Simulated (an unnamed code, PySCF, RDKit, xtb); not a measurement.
# Al2NH4O−: from the formula to a structure, part 3 of 3

Given the formula Al2NH4O− (charge -1) and nothing else, which arrangement of the atoms is the most stable in the gas at 298.15 K, and what are its properties?

xtb, the unnamed code and PySCF; isolated molecules.

## 15. Frequencies after a tight-binding relaxation (GFN2-xTB)

File start.xyz:

```xyz
8
c212
Al    -0.078888     1.506968     0.258755
Al     0.381908    -0.890542    -0.476106
N      0.994032     0.866293    -1.002904
O     -0.666028    -0.030672     0.777616
H     -0.468585    -1.694806    -1.611199
H      1.526723    -1.856762     0.167651
H      1.640412     1.213129    -1.696503
H     -0.448026     2.960862     0.804820
```

Started as:

```bash
xtb start.xyz --gfn 2 --ohess tight --chrg -1
```

What it wrote, cut to the lines that bear on the results:

```text
[...]
         ::                     SUMMARY                     ::
         :::::::::::::::::::::::::::::::::::::::::::::::::::::
         :: total energy             -11.530537825829 Eh    ::
         :: gradient norm              0.000180899207 Eh/a0 ::
         :: HOMO-LUMO gap              3.600467778904 eV    ::
         ::.................................................::
         :: SCC energy               -11.608010145745 Eh    ::
         :: -> isotropic ES            0.214730984651 Eh    ::
         :: -> anisotropic ES          0.016218761856 Eh    ::
         :: -> anisotropic XC         -0.002649830357 Eh    ::
         :: -> dispersion             -0.006309670568 Eh    ::
         :: repulsion energy           0.077472319917 Eh    ::
         :: add. restraining           0.000000000000 Eh    ::
         :: total charge              -1.000000000000 e     ::
         :::::::::::::::::::::::::::::::::::::::::::::::::::::
[...]
          | TOTAL ENERGY              -11.530537825825 Eh   |
          | TOTAL ENTHALPY            -11.487128094601 Eh   |
          | TOTAL FREE ENERGY         -11.522468120764 Eh   |
          | GRADIENT NORM               0.000181028870 Eh/α |
[...]
```

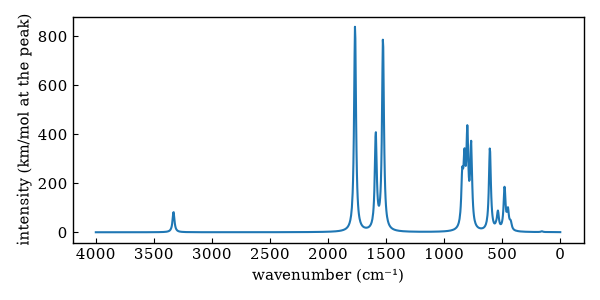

Harmonic infrared spectrum, unscaled, lines broadened by 10 cm⁻¹.

## 16. Electronic excitations (TD-B3LYP/def2-SVPD)

An in-house driver calls PySCF's response routines at TD-B3LYP/def2-SVPD; it has no typed input.

What it wrote:

```text
coarse grid: 7880 points
cycle   1  E = -616.8420286305  dE =  1.920e-01  |g| = 1.130e+00  |ddm| = 3.834e+00
cycle   2  E = -611.9243610214  dE =  4.918e+00  |g| = 3.655e+00  |ddm| = 9.759e+01
cycle   3  E = -617.0492283018  dE = -5.125e+00  |g| = 5.757e-01  |ddm| = 9.752e+01
cycle   4  E = -617.0874429721  dE = -3.821e-02  |g| = 4.730e-01  |ddm| = 1.045e+00
cycle   5  E = -617.1360690825  dE = -4.863e-02  |g| = 6.206e-02  |ddm| = 4.766e-01
cycle   6  E = -617.1371377164  dE = -1.069e-03  |g| = 1.761e-02  |ddm| = 1.069e-01
cycle   7  E = -617.1372070331  dE = -6.932e-05  |g| = 2.535e-03  |ddm| = 2.605e-02
cycle   8  E = -617.1372087395  dE = -1.706e-06  |g| = 4.607e-04  |ddm| = 4.179e-03
final grid: 67472 points
cycle   9  E = -617.2274573458  dE = -8.309e-06  |g| = 3.769e-03  |ddm| = 3.847e-02
cycle  10  E = -617.2274458357  dE =  1.151e-05  |g| = 8.115e-03  |ddm| = 1.054e-02
cycle  11  E = -617.2274603752  dE = -1.454e-05  |g| = 4.422e-04  |ddm| = 7.229e-03
cycle  12  E = -617.2274604097  dE = -3.449e-08  |g| = 2.411e-04  |ddm| = 7.422e-04
cycle  13  E = -617.2274604211  dE = -1.146e-08  |g| = 5.004e-05  |ddm| = 2.307e-04
cycle  14  E = -617.2274604218  dE = -6.994e-10  |g| = 8.775e-06  |ddm| = 8.669e-05
converged SCF energy = -617.2274604218

Static polarisability (au): isotropic 79.157, principal 70.408 71.251 95.813

Singlet excitations
state   eV       nm        f      main configurations
  1   4.2940    288.7   0.02307   H->L 0.94
  2   4.6195    268.4   0.02624   H->L+1 0.96
  3   4.9320    251.4   0.00008   H-1->L 0.78, H->L+2 0.09
  4   4.9759    249.2   0.00003   H->L+2 0.69, H-1->L 0.16, H->L+3 0.12
  5   5.0873    243.7   0.00088   H->L+3 0.74, H->L+2 0.12, H->L+4 0.10
  6   5.1287    241.7   0.01067   H-1->L+1 0.97
  7   5.2594    235.7   0.02386   H->L+4 0.84
  8   5.4803    226.2   0.00023   H-2->L+1 0.98

Triplet excitations (Tamm-Dancoff, eV): 4.0328 4.1295 4.8581
```

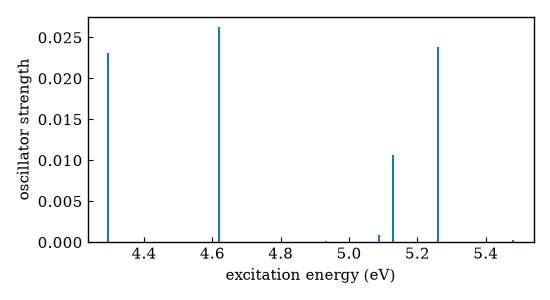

Vertical excitations as sticks.

The roots found:

```csv
excited state,energy (eV),strength
1,4.294,0.0231
2,4.620,0.0262
3,4.932,0.0001
4,4.976,0.0000
5,5.087,0.0009
6,5.129,0.0107
7,5.259,0.0239
8,5.480,0.0002
```

## 17. NMR shieldings (GIAO PBE0/pcSseg-1)

An in-house driver calls PySCF's response routines at GIAO PBE0/pcSseg-1; it has no typed input.

What it wrote:

```text
coarse grid: 7880 points
cycle   1  E = -616.7192411336  dE =  1.727e-01  |g| = 1.092e+00  |ddm| = 2.704e+00
cycle   2  E = -615.4931300385  dE =  1.226e+00  |g| = 2.484e+00  |ddm| = 4.010e+00
cycle   3  E = -616.9391003697  dE = -1.446e+00  |g| = 4.066e-01  |ddm| = 3.327e+00
cycle   4  E = -616.9633792662  dE = -2.428e-02  |g| = 2.540e-01  |ddm| = 5.224e-01
cycle   5  E = -616.9771682850  dE = -1.379e-02  |g| = 1.791e-02  |ddm| = 1.995e-01
cycle   6  E = -616.9772540221  dE = -8.574e-05  |g| = 5.684e-03  |ddm| = 2.732e-02
cycle   7  E = -616.9772611922  dE = -7.170e-06  |g| = 7.040e-04  |ddm| = 6.981e-03
final grid: 67472 points
cycle   8  E = -617.0066848324  dE = -1.839e-07  |g| = 8.568e-03  |ddm| = 1.083e-02
cycle   9  E = -617.0066390056  dE =  4.583e-05  |g| = 1.737e-02  |ddm| = 1.817e-02
cycle  10  E = -617.0066984414  dE = -5.944e-05  |g| = 4.783e-04  |ddm| = 1.286e-02
cycle  11  E = -617.0066984927  dE = -5.132e-08  |g| = 5.565e-05  |ddm| = 5.091e-04
cycle  12  E = -617.0066984933  dE = -5.982e-10  |g| = 1.389e-05  |ddm| = 8.297e-05
converged SCF energy = -617.0066984933

GIAO shielding tensors (ppm)
atom      isotropic    diamagn.    paramagn.     s11        s22        s33       span
  0 Al     411.121     797.220    -386.099    365.698    402.243    465.422     99.725
  1 Al     443.173     793.329    -350.156    429.476    442.240    457.803     28.327
  2 N      207.331     315.771    -108.440    170.770    189.384    261.838     91.068
  3 O      214.871     389.822    -174.951    150.526    203.016    291.070    140.543
  4 H       26.842      29.444      -2.601     24.103     24.686     31.737      7.634
  5 H       26.842      29.425      -2.583     24.103     24.686     31.738      7.634
  6 H       30.950      32.863      -1.913     25.257     26.252     41.341     16.084
  7 H       26.630      29.299      -2.668     23.102     23.554     33.234     10.133
```

Isotropic shieldings (absolute, not shifts):

```csv
atoms,shielding (ppm)
Al1,411.1
Al2,443.2
N3,207.3
O4,214.9
H5,26.84
H6,26.84
H7,30.95
H8,26.63
```

## 18. One electron fewer at the same geometry (PBE0/def2-TZVPD)

File input.yaml:

```yaml
crystal:
  periodic: [false, false, false]
  atoms:
    - symbol: Al
      position_ang: [-0.078888, 1.506968, 0.258755]
    - symbol: Al
      position_ang: [0.381908, -0.890542, -0.476106]
    - symbol: "N"
      position_ang: [0.994032, 0.866293, -1.002904]
    - symbol: O
      position_ang: [-0.666028, -0.030672, 0.777616]
    - symbol: H
      position_ang: [-0.468585, -1.694806, -1.611199]
    - symbol: H
      position_ang: [1.526723, -1.856762, 0.167651]
    - symbol: H
      position_ang: [1.640412, 1.213129, -1.696503]
    - symbol: H
      position_ang: [-0.448026, 2.960862, 0.804820]
basis:
  gaussian:
    orbitals: def2-TZVPD
magnetization:
  spin_polarized: true
  initial_magnetization: 1
hamiltonian:
  xc: {name: PBE0}
```

Started as:

```bash
dft run input.yaml --threads 2 --pin off --max-ram 4350MiB --events-out events.jsonl --progress --plain --runs-dir runs
```

What it wrote, cut to the lines that bear on the results:

```text
Warning: RAYON_NUM_THREADS=2 ignored (pool sized by the plan → 2); use --threads N
[... 2 set-up lines as earlier in the session ...]
[...]
1155 factors; their error is unknown
[...]
mean field -16788.89090334 eV, -616.9803607789 hartree, gradient 3.6e-5 eV, S^2 0.761023; 4 other end points of the search recorded, 0 dependent functions left out
reference -16788.89094711 eV, -616.9803623872 hartree; 23, 22 occupied and 176, 177 virtual orbitals, 1155 factors
Total energy: -16788.89094711 eV, -616.9803623872 hartree
```

Run time: 6.9 s. Hardware: 2 threads of Intel Xeon 6975P-C (Granite Rapids), shared host; peak memory 0.62 GiB.

Difference from the parent: 3.70 eV.

## 19. The triplet at the same geometry (PBE0/def2-TZVPD)

File input.yaml:

```yaml
crystal:
  periodic: [false, false, false]
  atoms:
    - {symbol: Al, position_ang: [-0.078888, 1.506968, 0.258755]}
    - {symbol: Al, position_ang: [0.381908, -0.890542, -0.476106]}
    - {symbol: "N", position_ang: [0.994032, 0.866293, -1.002904]}
    - {symbol: O, position_ang: [-0.666028, -0.030672, 0.777616]}
    - {symbol: H, position_ang: [-0.468585, -1.694806, -1.611199]}
    - {symbol: H, position_ang: [1.526723, -1.856762, 0.167651]}
    - {symbol: H, position_ang: [1.640412, 1.213129, -1.696503]}
    - {symbol: H, position_ang: [-0.448026, 2.960862, 0.804820]}
basis:
  gaussian:
    orbitals: def2-TZVPD
hamiltonian:
  xc: pbe0
magnetization:
  spin_polarized: true
  initial_magnetization: 2
total_charge: -1
```

Started as:

```bash
dft run input.yaml --threads 2 --pin off --max-ram 4350MiB --events-out events.jsonl --progress --plain --runs-dir runs
```

What it wrote, cut to the lines that bear on the results:

```text
Warning: RAYON_NUM_THREADS=2 ignored (pool sized by the plan → 2); use --threads N
[... 2 set-up lines as earlier in the session ...]
[...]
1155 factors; their error is unknown
[...]
mean field -16788.62476553 eV, -616.9705803947 hartree, gradient 6.7e-6 eV, S^2 2.005860; 9 other end points of the search recorded, 0 dependent functions left out
reference -16788.62481054 eV, -616.9705820488 hartree; 24, 22 occupied and 175, 177 virtual orbitals, 1155 factors
Total energy: -16788.62481054 eV, -616.9705820488 hartree
```

It took 30 s on 2 threads of Intel Xeon 6975P-C (Granite Rapids), shared host; peak memory 0.91 GiB.

It lies 3.97 eV above the singlet.

## 20. Stability of the closed-shell solution (PBE0/def2-SVP)

File geometry.xyz:

```xyz
8

Al    -0.078888     1.506968     0.258755
Al     0.381908    -0.890542    -0.476106
N      0.994032     0.866293    -1.002904
O     -0.666028    -0.030672     0.777616
H     -0.468585    -1.694806    -1.611199
H      1.526723    -1.856762     0.167651
H      1.640412     1.213129    -1.696503
H     -0.448026     2.960862     0.804820
```

File run.py:

```python
# Al2H4NO
from pyscf import gto, dft

system = gto.Mole()
system.atom = 'geometry.xyz'
system.spin = 0
system.basis = 'def2-svp'
system.max_memory = 3100
system.charge = -1
system.verbose = 3
system.build()

calc0 = dft.RKS(system, xc='pbe0')
calc0 = calc0.density_fit(auxbasis='def2-universal-jkfit')
calc0.grids.level = 3
calc0.max_cycle = 100
calc0.kernel()
if not calc0.converged:
    calc0 = calc0.newton().run(calc0.mo_coeff, calc0.mo_occ)

e_tot = calc0.e_tot
print(f'total energy: {e_tot:.8f} hartree')
mo_i, mo_e, stable_i, stable_e = calc0.stability(internal=True, external=True, return_status=True)
print('stable: internal', stable_i, 'external', stable_e)
```

Started as:

```bash
OMP_NUM_THREADS=2 python run.py
```

What it wrote:

```text
converged SCF energy = -616.772386234428
total energy: -616.77238623 hartree
<class 'pyscf.df.df_jk.DFRKS'> wavefunction is stable in the internal stability analysis
<class 'pyscf.df.df_jk.DFRKS'> wavefunction is stable in the real -> complex stability analysis
<class 'pyscf.df.df_jk.DFRKS'> wavefunction is stable in the RHF/RKS -> UHF/UKS stability analysis
stable: internal True external True
```

## 21. What came out

What follows sums up all 3 parts.

| quantity | value |
| --- | --- |
| lowest structure found | [NH]1[AlH][O][AlH2]1 ‡, singlet, Cs |
| next finalist | [NH2][AlH2-][O][Al], singlet, 5.3 kcal/mol higher in G |
| share at equilibrium, among the finalists | 100.0 % |
| funnel | 143 starts, 78 minima at GFN2-xTB, 10 screening runs, 2 rescued, 3 relaxed, 3 ranked |
| harmonic wavenumbers, lowest and highest (B3LYP-D3(BJ)/def2-SVPD) | 204 and 3660 cm⁻¹ |
| rotational constants, same geometry | 0.2833, 0.1537, 0.1041 cm⁻¹ |
| HOMO energy (PBE0/def2-TZVPD) | -1.91 eV |
| LUMO energy (PBE0/def2-TZVPD) | 3.36 eV |
| HOMO–LUMO gap (to an unbound level, set by the basis) (PBE0/def2-TZVPD) | 5.28 eV |
| lowest excitation (TD-B3LYP/def2-SVPD) | 4.29 eV (f = 0.023) |
| strongest of the states computed, same level | 4.62 eV (f = 0.026) |
| lowest triplet excitation, same level, Tamm-Dancoff | 4.03 eV |
| vertical detachment energy | 3.70 eV |
| vertical triplet less singlet | +3.97 eV |

`[NH]1[AlH][O][AlH2]1` ‡ comes out lowest. Among the finalists first place is clear (5.3 kcal/mol); structures outside the list aren't covered. B3LYP-D3(BJ)/def2-SVPD, HF/def2-SVPD and MP2/def2-SVPD already put its bonding pattern lowest among the structures in one piece. A large T1 diagnostic among the finalists warns that one reference determinant may not suffice. It concerns: the finalist [O][Al]1[H][AlH2][NH]1 ‡ (singlet). In an anion, excitations above the detachment energy lie in the continuum and hang on the basis, so they needn't be bound states. Lowest found is not proven lowest: the search is finite, and each finalist counts with one conformer. Patterns outside the rules of the enumeration were met only by chance.

‡ marks the bonded skeleton alone, with all bonds drawn single: no Lewis structure was assigned that passes a check against the bond lengths.
